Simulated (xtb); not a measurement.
Frequency calculation of CH4BClOSi (part 1 of 2)

- system: CH4BClOSi, SMILES Cl[SiH]1BCO1
- method: GFN2-xTB (xtb 6.7.1)

The geometry was optimised with GFN2-xTB.

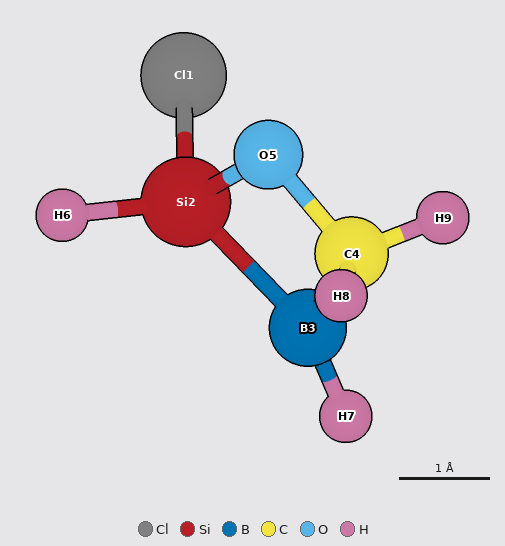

The structure (ball-and-stick view, seen at a tilt; atoms are numbered from 1 in the order of the input).

**Input (input.xyz)**
```
9

Cl    -1.22722     2.65241    -0.07348
Si     0.11175     1.17212    -0.39409
B      0.59435    -0.17774     0.94834
C     -0.22284    -1.14527     0.02102
O     -0.67430    -0.18154    -0.95969
H      1.01707     1.64429    -1.44270
H      1.15555    -0.40508     1.94037
H      0.34638    -1.92537    -0.49540
H     -1.10072    -1.63382     0.45562
```

**File xtb.inp**
```
$hess
   sccacc=0.3
$end
```

Machine: 1 thread of Intel Xeon @ 2.70GHz, 189 GiB of memory available, shared host.

Launch command:
```bash
xtb input.xyz -I xtb.inp --hess > out.txt
```

**Log**
```
* xtb version 6.7.1
   ID    Z sym.   atoms
    1   17 Cl     1
    2   14 Si     2
    3    5 B      3
    4    6 C      4
    5    8 O      5
    6    1 H      6-9

           -------------------------------------------------
          |                Calculation Setup                |
           -------------------------------------------------

          program call               : xtb input.xyz -I xtb.inp --hess
          coordinate file            : input.xyz
          omp threads                :                     1

molecular fragmentation (1/2 indicates fragments):
111112112
# atoms in fragment 1/2:     7     2
 fragment masses (1/2) :      104.38        2.02
CMA distance (Bohr)    :   2.145
constraining FC (au)   :  0.0500

           -------------------------------------------------
          |                 G F N 2 - x T B                 |
           -------------------------------------------------

      * Hamiltonian:
        H0-scaling (s, p, d)           1.850000    2.230000    2.230000
        zeta-weighting                 0.500000
      * Dispersion:
        s8                             2.700000
        a1                             0.520000
        a2                             5.000000
        s9                             5.000000
      * Repulsion:
        kExp                           1.500000    1.000000
        rExp                           1.000000
      * Coulomb:
        alpha                          2.000000
        third order                    shell-resolved
        anisotropic                    true
        a3                             3.000000
        a5                             4.000000
        cn-shift                       1.200000
        cn-exp                         4.000000
        max-rad                        5.000000

          ...................................................
          :                      SETUP                      :
          :.................................................:
          :  # basis functions                  36          :
          :  # atomic orbitals                  34          :
          :  # shells                           16          :
          :  # electrons                        28          :
          :  max. iterations                   250          :
          :  Hamiltonian                  GFN2-xTB          :
          :  restarted?                      false          :
          :  GBSA solvation                  false          :
          :  PC potential                    false          :
          :  electronic temp.          300.0000000     K    :
          :  accuracy                    1.0000000          :
          :  -> integral cutoff          0.2500000E+02      :
          :  -> integral neglect         0.1000000E-07      :
          :  -> SCF convergence          0.1000000E-05 Eh   :
          :  -> wf. convergence          0.1000000E-03 e    :
          :  Broyden damping             0.4000000          :
          :  net charge                          0          :
          :  unpaired electrons                  0          :
          ...................................................

 iter      E             dE          RMSdq      gap      omega  full diag
   1    -15.7126364 -0.157126E+02  0.117E+01    3.06       0.0  T
   2    -15.8613061 -0.148670E+00  0.668E+00    1.60       1.0  T
   3    -15.8602730  0.103310E-02  0.374E+00    2.65       1.0  T
   4    -15.8715506 -0.112776E-01  0.197E+00    2.11       1.0  T
   5    -15.8861819 -0.146313E-01  0.883E-01    2.42       1.0  T
   6    -15.8858660  0.315896E-03  0.567E-01    2.46       1.0  T
   7    -15.8869506 -0.108463E-02  0.166E-01    2.44       1.0  T
   8    -15.8869613 -0.106944E-04  0.958E-02    2.42       1.0  T
   9    -15.8869824 -0.211328E-04  0.463E-02    2.44       1.0  T
  10    -15.8869891 -0.668344E-05  0.220E-02    2.44       1.5  T
  11    -15.8869909 -0.179331E-05  0.143E-02    2.44       2.3  T
  12    -15.8869913 -0.360023E-06  0.614E-03    2.44       5.4  T
  13    -15.8869913 -0.146912E-07  0.492E-03    2.44       6.8  T
  14    -15.8869914 -0.122840E-06  0.170E-03    2.44      19.6  T
  15    -15.8869914 -0.495817E-10  0.203E-03    2.44      16.4  T
  16    -15.8869914 -0.115091E-07  0.663E-04    2.44      50.3  T
  17    -15.8869914 -0.498115E-09  0.246E-04    2.44     135.6  T

   *** convergence criteria satisfied after 17 iterations ***

         #    Occupation            Energy/Eh            Energy/eV
      -------------------------------------------------------------
         1        2.0000           -1.0489092             -28.5423
       ...           ...                  ...                  ...
         8        2.0000           -0.4947634             -13.4632
         9        2.0000           -0.4605226             -12.5315
        10        2.0000           -0.4366658             -11.8823
        11        2.0000           -0.4334138             -11.7938
        12        2.0000           -0.4243350             -11.5467
        13        2.0000           -0.4188616             -11.3978
        14        2.0000           -0.3926567             -10.6847 (HOMO)
        15                         -0.3029055              -8.2425 (LUMO)
        16                         -0.1929822              -5.2513
        17                         -0.1534698              -4.1761
        18                         -0.1175486              -3.1987
        19                         -0.0435980              -1.1864
       ...                                ...                  ...
        34                          0.8207595              22.3340
      -------------------------------------------------------------
                  HL-Gap            0.0897512 Eh            2.4423 eV
             Fermi-level           -0.3477811 Eh           -9.4636 eV

 SCC (total)                   0 d,  0 h,  0 min,  0.008 sec
 SCC setup                      ...        0 min,  0.000 sec (  1.521%)
 Dispersion                     ...        0 min,  0.000 sec (  0.489%)
 classical contributions        ...        0 min,  0.000 sec (  0.210%)
 integral evaluation            ...        0 min,  0.001 sec ( 13.400%)
 iterations                     ...        0 min,  0.005 sec ( 60.181%)
 molecular gradient             ...        0 min,  0.002 sec ( 23.076%)
 printout                       ...        0 min,  0.000 sec (  1.008%)

         :::::::::::::::::::::::::::::::::::::::::::::::::::::
         ::                     SUMMARY                     ::
         :::::::::::::::::::::::::::::::::::::::::::::::::::::
         :: total energy             -15.789936124650 Eh    ::
         :: gradient norm              0.000083258233 Eh/a0 ::
         :: HOMO-LUMO gap              2.442254417586 eV    ::
         ::.................................................::
         :: SCC energy               -15.886986907889 Eh    ::
         :: -> isotropic ES            0.058125138245 Eh    ::
         :: -> anisotropic ES         -0.001411819083 Eh    ::
         :: -> anisotropic XC         -0.003583700520 Eh    ::
         :: -> dispersion             -0.005567854451 Eh    ::
         :: repulsion energy           0.097050783239 Eh    ::
         :: add. restraining           0.000000000000 Eh    ::
         :: total charge              -0.000000000000 e     ::
         :::::::::::::::::::::::::::::::::::::::::::::::::::::

           -------------------------------------------------
          |                Numerical Hessian                |
           -------------------------------------------------
step length          :   0.00500
SCC accuracy         :   0.30000
Hessian scale factor :   1.00000
frozen atoms in %    :   0.00000    0
RMS gradient         :   0.00008
estimated CPU  time      0.01 min

writing file <hessian>.

 projected vibrational frequencies (cm⁻¹)
eigval :       -0.00     0.00     0.00     0.00     0.00     0.00
eigval :       99.77   140.75   206.23   396.79   451.55   560.61
eigval :      609.46   658.14   665.93   716.32   789.97   887.68
eigval :      992.12  1027.24  1115.56  1228.49  1424.02  2240.86
eigval :     2714.95  2903.85  2933.00
           -------------------------------------------------
          |                Property Printout                |
           -------------------------------------------------

    * Orbital Energies and Occupations

         #    Occupation            Energy/Eh            Energy/eV
      -------------------------------------------------------------
         1        2.0000           -1.0489093             -28.5423
         2        2.0000           -0.7589593             -20.6523
         3        2.0000           -0.6447194             -17.5437
         4        2.0000           -0.6076898             -16.5361
         5        2.0000           -0.5307567             -14.4426
         6        2.0000           -0.5292939             -14.4028
         7        2.0000           -0.5148096             -14.0087
         8        2.0000           -0.4947625             -13.4632
         9        2.0000           -0.4605223             -12.5314
        10        2.0000           -0.4366656             -11.8823
        11        2.0000           -0.4334135             -11.7938
        12        2.0000           -0.4243352             -11.5467
        13        2.0000           -0.4188613             -11.3978
        14        2.0000           -0.3926553             -10.6847 (HOMO)
        15                         -0.3029032              -8.2424 (LUMO)
        16                         -0.1929808              -5.2513
        17                         -0.1534686              -4.1761
        18                         -0.1175474              -3.1986
        19                         -0.0435971              -1.1863
        20                         -0.0183739              -0.5000
        21                          0.0217313               0.5913
        22                          0.0288049               0.7838
        23                          0.0292932               0.7971
        24                          0.0403155               1.0970
        25                          0.0447799               1.2185
       ...                                ...                  ...
        34                          0.8207605              22.3340
      -------------------------------------------------------------
                  HL-Gap            0.0897521 Eh            2.4423 eV
             Fermi-level           -0.3477792 Eh           -9.4636 eV

     #   Z          covCN         q      C6AA      α(0)
     1  17 Cl       0.804    -0.243   106.742    15.805
     2  14 Si       3.886     0.538    95.812    18.721
     3   5 B        2.785     0.183    18.533     7.197
     4   6 C        4.051    -0.014    20.751     6.471
     5   8 O        1.620    -0.423    21.316     6.232
     6   1 H        0.918    -0.067     4.531     3.329
     7   1 H        0.941    -0.071     4.653     3.372
     8   1 H        0.924     0.045     2.380     2.412
     9   1 H        0.924     0.052     2.299     2.371
```
